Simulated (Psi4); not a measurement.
# C2H3OSi (charge −1): interaction calculation (part 1 of 4)

C2H3OSi, charge −1, computed with MP2/CBS, RHF (Psi4 1.11).

The geometry comes from this level: GFN2-xTB.

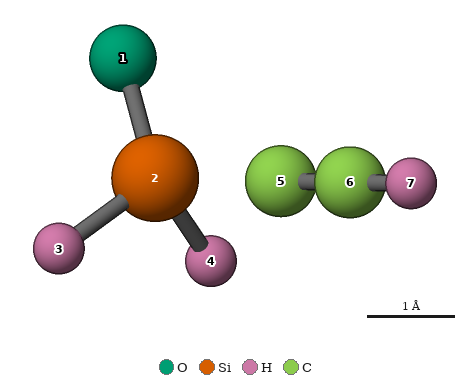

The input geometry (ball-and-stick view, seen at a tilt; atoms are numbered from 1 in the order of the input). Bond lengths as drawn: C–C 1.20 Å, C–H 1.06 Å, H–Si 1.51 Å and O–Si 1.53 Å.

**Key numbers**

```csv
quantity,value
outcome,converged
basis functions,166
hardware,"1 thread of Intel Xeon (Emerald Rapids), 144 GiB of memory available, shared host"
wall time,14 s
peak memory,0.44 GiB
```

**The input (run.py)**
```python
import psi4

psi4.set_memory('1600 MB')
psi4.set_num_threads(1)
psi4.core.set_output_file('run.log', False)

m = psi4.geometry("""
0 1
O      0.600010     0.594390     2.148480
Si    -0.370580     0.458530     0.968000
H     -1.584470    -0.416980     1.179310
H     -0.949320     1.738570     0.410490
--
-1 1
C      0.445650    -0.433060    -0.844390
C      0.899780    -0.928820    -1.840490
H      1.300410    -1.364490    -2.718800
symmetry c1
no_reorient
no_com
""")

psi4.set_options({
    'reference': 'rhf',
    'freeze_core': 'true',
})

energy_value, wavefunction = psi4.energy('mp2/cc-pv[dt]z', bsse_type='cp', return_wfn=True)
print(f'mp2/cc-pv[dt]z energy: {energy_value:.10f} Eh')
for k, v in sorted(psi4.core.scalar_variables().items()):
    print(f'{k:45s} {v:18.10f}')
```

Launch command:
```bash
python run.py
```

**The program's output**
```
Psi4 1.11 release

    SCF Algorithm Type (re)set to DF.

   => Loading Basis Set <=

    Name: CC-PVTZ
    Role: ORBITAL
    Keyword: BASIS

         ---------------------------------------------------------
                                   SCF
                              RHF Reference
                        1 Threads,   1525 MiB Core
         ---------------------------------------------------------

  ==> Geometry <==

    Molecular point group: c1
    Full point group: C1

    Geometry (in Bohr), charge = -1, multiplicity = 1:

       Center              X                  Y                   Z               Mass
    ------------   -----------------  -----------------  -----------------  -----------------
      Gh(O)           1.133854572536     1.123234311711     4.060038786024    15.994914619570
      Gh(SI)         -0.700294707572     0.866496120306     1.829254889443    27.976926534650
      Gh(H)          -2.994214354004    -0.787977999793     2.228572917014     1.007825032230
      Gh(H)          -1.793954805420     3.285421149937     0.775713677239     1.007825032230
         C            0.842156447810    -0.818364795891    -1.595665843075    12.000000000000
         C            1.700337773164    -1.755215419848    -3.478022036644    12.000000000000
         H            2.457418750807    -2.578512400926    -5.137787389895     1.007825032230

  Running in c1 symmetry.

  Rotational constants: A =      0.60530  B =      0.08903  C =      0.07970 [cm^-1]
  Rotational constants: A =  18146.33879  B =   2669.14618  C =   2389.42982 [MHz]
  Nuclear repulsion =   20.254236145482352

  Charge       = -1
  Multiplicity = 1
  Electrons    = 14
  Nalpha       = 7
  Nbeta        = 7

  ==> Algorithm <==

  SCF Algorithm Type is DF.
  DIIS enabled.
  MOM disabled.
  Fractional occupation disabled.
  Guess Type is SAD.
  Energy threshold   = 1.00e-08
  Density threshold  = 1.00e-08
  Integral threshold = 1.00e-12

  ==> Primary Basis <==

  Basis Set: CC-PVTZ
    Blend: CC-PVTZ
    Number of shells: 60
    Number of basis functions: 166
    Number of Cartesian functions: 189
    Spherical Harmonics?: true
    Max angular momentum: 3

   => Loading Basis Set <=

    Name: (CC-PVTZ AUX)
    Role: JKFIT
    Keyword: DF_BASIS_SCF

  ==> Integral Setup <==

  DFHelper Memory: AOs need 0.094 GiB; user supplied 1.118 GiB.
  SCF_SUBTYPE=INCORE selected. In-core MEM_DF algorithm will be used.
  Using in-core AOs.

  ==> MemDFJK: Density-Fitted J/K Matrices <==

    J tasked:                   Yes
    K tasked:                   Yes
    wK tasked:                   No
    Memory [MiB]:              1144
    Algorithm:                 Core
    Schwarz Cutoff:           1E-12
    Mask sparsity (%):       5.4652
    Fitting Condition:        1E-10

   => Auxiliary Basis Set <=

  Basis Set: (CC-PVTZ AUX)
    Blend: CC-PVTZ-JKFIT
    Number of shells: 142
    Number of basis functions: 448
    Number of Cartesian functions: 538
    Spherical Harmonics?: true
    Max angular momentum: 4

  Minimum eigenvalue in the overlap matrix is 1.0472891062E-04.
  Reciprocal condition number of the overlap matrix is 2.0602901347E-05.
    Using symmetric orthogonalization.

  ==> Pre-Iterations <==

  SCF Guess: Superposition of Atomic Densities via on-the-fly atomic UHF (no occupation information).

   -------------------------
    Irrep   Nso     Nmo
   -------------------------
     A        166     166
   -------------------------
    Total     166     166
   -------------------------

  ==> Iterations <==

                           Total Energy        Delta E     RMS |[F,P]|

   @DF-RHF iter SAD:   -75.23916700700217   -7.52392e+01   0.00000e+00
   @DF-RHF iter   1:   -76.10874873167739   -8.69582e-01   2.67686e-03 DIIS/ADIIS
   @DF-RHF iter   2:   -76.20090536211065   -9.21566e-02   1.36144e-03 DIIS/ADIIS
   @DF-RHF iter   3:   -76.22731838167167   -2.64130e-02   1.64976e-04 DIIS/ADIIS
   @DF-RHF iter   4:   -76.22771418078537   -3.95799e-04   7.39811e-05 DIIS
   @DF-RHF iter   5:   -76.22780405292848   -8.98721e-05   8.45042e-06 DIIS
   @DF-RHF iter   6:   -76.22780719318229   -3.14025e-06   2.22139e-06 DIIS
   @DF-RHF iter   7:   -76.22780740368906   -2.10507e-07   4.10447e-07 DIIS
   @DF-RHF iter   8:   -76.22780740856234   -4.87329e-09   5.75271e-08 DIIS
   @DF-RHF iter   9:   -76.22780740872032   -1.57982e-10   1.02892e-08 DIIS
   @DF-RHF iter  10:   -76.22780740872678   -6.45173e-12   2.24687e-09 DIIS
  Energy and wave function converged.

  ==> Post-Iterations <==

    Orbital Energies [Eh]
    ---------------------

    Doubly Occupied:

       1A    -10.934065     2A    -10.929242     3A     -0.737716
       4A     -0.465465     5A     -0.150657     6A     -0.124200
       7A     -0.124175

    Virtual:

       8A      0.261469     9A      0.326075    10A      0.329758
      11A      0.340916    12A      0.371704    13A      0.406941
      14A      0.454246    15A      0.462951    16A      0.485570
      17A      0.577546    18A      0.596384    19A      0.677267
      20A      0.678681    21A      0.692218    22A      0.732242
      23A      0.749837    24A      0.771564    25A      0.800160
      26A      0.827646    27A      0.833608    28A      0.867967
      29A      0.889475    30A      0.895294    31A      0.907944
      32A      0.926300    33A      0.941973    34A      0.965203
      35A      1.003617    36A      1.051946    37A      1.056345
      38A      1.115211    39A      1.162996    40A      1.169467
      41A      1.212353    42A      1.225143    43A      1.288760
      44A      1.313972    45A      1.329242    46A      1.390293
      47A      1.427641    48A      1.448077    49A      1.460424
      50A      1.471391    51A      1.585656    52A      1.605150
      53A      1.605449    54A      1.691436    55A      1.785482
      56A      1.808625    57A      1.877593    58A      1.908890
      59A      1.935646    60A      1.982601    61A      2.023692
      62A      2.042713    63A      2.079998    64A      2.130327
      65A      2.174134    66A      2.179635    67A      2.209611
      68A      2.252592    69A      2.337560    70A      2.345210
      71A      2.542269    72A      2.558945    73A      2.582349
      74A      2.634251    75A      2.635686    76A      2.675399
      77A      2.676967    78A      2.717302    79A      2.732013
      80A      2.881234    81A      2.980265    82A      3.041364
      83A      3.081710    84A      3.108985    85A      3.109499
      86A      3.112295    87A      3.118793    88A      3.149853
      89A      3.220413    90A      3.273841    91A      3.356326
      92A      3.407027    93A      3.429167    94A      3.434140
      95A      3.517205    96A      3.518275    97A      3.536552
      98A      3.537282    99A      3.550327   100A      3.595903
     101A      3.654063   102A      3.664393   103A      3.708623
     104A      3.742243   105A      3.752603   106A      3.892824
     107A      3.893345   108A      3.943884   109A      3.973581
     110A      3.994442   111A      4.067568   112A      4.080112
     113A      4.099169   114A      4.107962   115A      4.193950
     116A      4.223725   117A      4.312602   118A      4.367223
     119A      4.458860   120A      4.479911   121A      4.503590
     122A      4.524960   123A      4.576360   124A      4.609261
     125A      4.643209   126A      4.688728   127A      4.839323
     128A      4.913765   129A      4.963900   130A      4.991140
     131A      5.051949   132A      5.074089   133A      5.160569
     134A      5.210622   135A      5.412813   136A      5.416072
     137A      5.851464   138A      5.905557   139A      6.149624
     140A      6.318643   141A      6.321898   142A      6.613337
     143A      6.624320   144A      6.748295   145A      6.772398
     146A      6.776775   147A      6.902908   148A      6.915428
     149A      6.921492   150A      7.962534   151A      8.414636
     152A      9.626575   153A      9.627281   154A      9.813087
     155A      9.953531   156A      9.956307   157A     10.068318
     158A     11.338837   159A     11.353457   160A     12.408621
     161A     17.026629   162A     19.941464   163A     20.117673
     164A     20.353321   165A     54.120993   166A    106.802167

    Final Occupation by Irrep:
              A
    DOCC [     7 ]
    NA   [     7 ]
    NB   [     7 ]

  @DF-RHF Final Energy:   -76.22780740872678

   => Energetics <=

    Nuclear Repulsion Energy =             20.2542361454823521
    One-Electron Energy =                -146.0330466889199101
    Two-Electron Energy =                  49.5510031347107827
    Total Energy =                        -76.2278074087267754

Computation Completed

Properties will be evaluated at   0.000000,   0.000000,   0.000000 [a0]

Properties computed using the SCF density matrix

 Multipole Moments:

 ------------------------------------------------------------------------------------
     Multipole            Electronic (a.u.)      Nuclear  (a.u.)        Total (a.u.)
 ------------------------------------------------------------------------------------

 L = 1.  Multiply by 2.5417464519 to convert [e a0] to [Debye]
 Dipole X            :        -18.5284079           17.7123841           -0.8160238
 Dipole Y            :         18.8094748          -18.0199937            0.7894811
 Dipole Z            :         37.1133356          -35.5799147            1.5334210
 Magnitude           :                                                    1.9080239

 ------------------------------------------------------------------------------------

	total time  =          2 seconds =       0.03 minutes

  //>>>>>>>>>>>>>>>>>>>>>>>>>>>>>>>>>>>//
  //               DFMP2               //
  //<<<<<<<<<<<<<<<<<<<<<<<<<<<<<<<<<<<//

   => Loading Basis Set <=

    Name: (CC-PVTZ AUX)
    Role: RIFIT
    Keyword: DF_BASIS_MP2

	 --------------------------------------------------------
	                          DF-MP2
	      2nd-Order Density-Fitted Moller-Plesset Theory
	              RMP2 Wavefunction,   1 Threads

	 --------------------------------------------------------

   => Auxiliary Basis Set <=

  Basis Set: (CC-PVTZ AUX)
    Blend: CC-PVTZ-RI
    Number of shells: 131
    Number of basis functions: 455
    Number of Cartesian functions: 564
    Spherical Harmonics?: true
    Max angular momentum: 4

	 --------------------------------------------------------
	                 NBF =   166, NAUX =   455
	 --------------------------------------------------------
	   CLASS    FOCC     OCC    AOCC    AVIR     VIR    FVIR
	   PAIRS       2       7       5     159     159       0
	 --------------------------------------------------------

	-----------------------------------------------------------
	 ==================> DF-MP2 Energies <====================
	-----------------------------------------------------------
	 Reference Energy          =     -76.2278074087267754 [Eh]
	 Singles Energy            =      -0.0000000000000000 [Eh]
	 Same-Spin Energy          =      -0.0749940072800196 [Eh]
	 Opposite-Spin Energy      =      -0.2349896455223968 [Eh]
	 Correlation Energy        =      -0.3099836528024164 [Eh]
	 Total Energy              =     -76.5377910615291910 [Eh]
	-----------------------------------------------------------
	 ================> DF-SCS-MP2 Energies <==================
	-----------------------------------------------------------
	 SCS Same-Spin Scale       =       0.3333333333333333 [-]
	 SCS Opposite-Spin Scale   =       1.2000000000000000 [-]
	 SCS Same-Spin Energy      =      -0.0249980024266732 [Eh]
	 SCS Opposite-Spin Energy  =      -0.2819875746268762 [Eh]
	 SCS Correlation Energy    =      -0.3069855770535494 [Eh]
	 SCS Total Energy          =     -76.5347929857803280 [Eh]
	-----------------------------------------------------------

	total time  =          1 seconds =       0.02 minutes

    Psi4 run time: 0:00:02.80

    -----------------------------------------------------------------------
                               Psi4 1.11 release

    h
    h
    h

    -----------------------------------------------------------------------

    Memory:     1.5 GiB
    Threads:    1
                ecpint, einsums, f̶o̶r̶t̶e̶, gauxc, gcp, g̶d̶m̶a̶, geometric, g̶p̶u̶_̶d̶f̶c̶c̶,
                i̶n̶t̶e̶g̶r̶a̶t̶o̶r̶x̶x̶, i̶p̶i̶, libefp, m̶d̶i̶, m̶p̶2̶d̶, m̶r̶c̶c̶, ooo,
                o̶p̶e̶n̶f̶e̶r̶m̶i̶o̶n̶p̶s̶i̶4̶, pcmsolver, p̶s̶i̶4̶f̶o̶c̶k̶c̶i̶, p̶s̶i̶x̶a̶s̶,
                p̶y̶e̶i̶n̶s̶u̶m̶s̶, r̶e̶s̶p̶, s̶i̶m̶i̶n̶t̶, s̶n̶s̶m̶p̶2̶,
                v̶2̶r̶d̶m̶_̶c̶a̶s̶s̶c̶f̶

    SCF Algorithm Type (re)set to DF.

   => Loading Basis Set <=

    Name: CC-PVDZ
    Role: ORBITAL
    Keyword: BASIS

         ---------------------------------------------------------
                                   SCF
                              RHF Reference
                        1 Threads,   1525 MiB Core
         ---------------------------------------------------------

  ==> Primary Basis <==

  Basis Set: CC-PVDZ
    Blend: CC-PVDZ
    Number of shells: 35
    Number of basis functions: 75
    Number of Cartesian functions: 79
    Spherical Harmonics?: true
    Max angular momentum: 2

   => Loading Basis Set <=

    Name: (CC-PVDZ AUX)
    Role: JKFIT
    Keyword: DF_BASIS_SCF

  ==> Integral Setup <==

  DFHelper Memory: AOs need 0.018 GiB; user supplied 1.118 GiB.
  SCF_SUBTYPE=INCORE selected. In-core MEM_DF algorithm will be used.
  Using in-core AOs.

  ==> MemDFJK: Density-Fitted J/K Matrices <==

    J tasked:                   Yes
    K tasked:                   Yes
    wK tasked:                   No
    Memory [MiB]:              1144
    Algorithm:                 Core
    Schwarz Cutoff:           1E-12
    Mask sparsity (%):       1.8133
    Fitting Condition:        1E-10

   => Auxiliary Basis Set <=

  Basis Set: (CC-PVDZ AUX)
    Blend: CC-PVDZ-JKFIT
    Number of shells: 135
    Number of basis functions: 391
    Number of Cartesian functions: 448
    Spherical Harmonics?: true
    Max angular momentum: 3

  Minimum eigenvalue in the overlap matrix is 7.5085989399E-04.
  Reciprocal condition number of the overlap matrix is 1.9948253195E-04.
    Using symmetric orthogonalization.

  ==> Pre-Iterations <==

  SCF Guess: Superposition of Atomic Densities via on-the-fly atomic UHF (no occupation information).

   -------------------------
    Irrep   Nso     Nmo
   -------------------------
     A         75      75
   -------------------------
    Total      75      75
   -------------------------

  ==> Iterations <==

                           Total Energy        Delta E     RMS |[F,P]|
```
